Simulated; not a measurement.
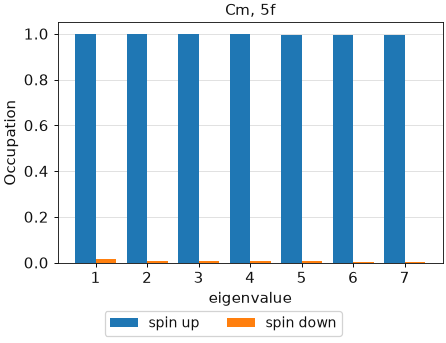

Eigenvalues of the local occupation matrix of the f shell (Löwdin-orthogonalised atomic projectors).

System: CmSi, space group Cmcm, 4 atoms in the cell, CrB type; a = 6.02 Å, b = 6.02 Å, c = 4.20 Å, α = 90.00°, β = 90.00°, γ = 138.54°.

Method: DFT PBE+U, scalar-relativistic, plane waves, PAW, Ueff = 4 eV on Cm f, spin-polarised, 6×6×4 k mesh.

> How many states of the shell are filled, counting eigenvalues over 0.6?

Counting eigenvalues over 0.6 as filled, Cm has 7 filled f states (f⁷), 7 up and 0 down; the eigenvalues sum to 7.0.

The run may have settled in a state above the lowest, so this need not be the ground state. The structure was built from a prototype or by substitution, so it need not be a known phase. The k mesh is coarse for this system. The cell is at −6 GPa in this functional. Spin-orbit coupling is left out, which matters for Cm.

Timing: the PBE+U single point behind this (4 atoms in its input) took 9.3 s of wall time on 4 threads (processor not recorded). The program was a development build.
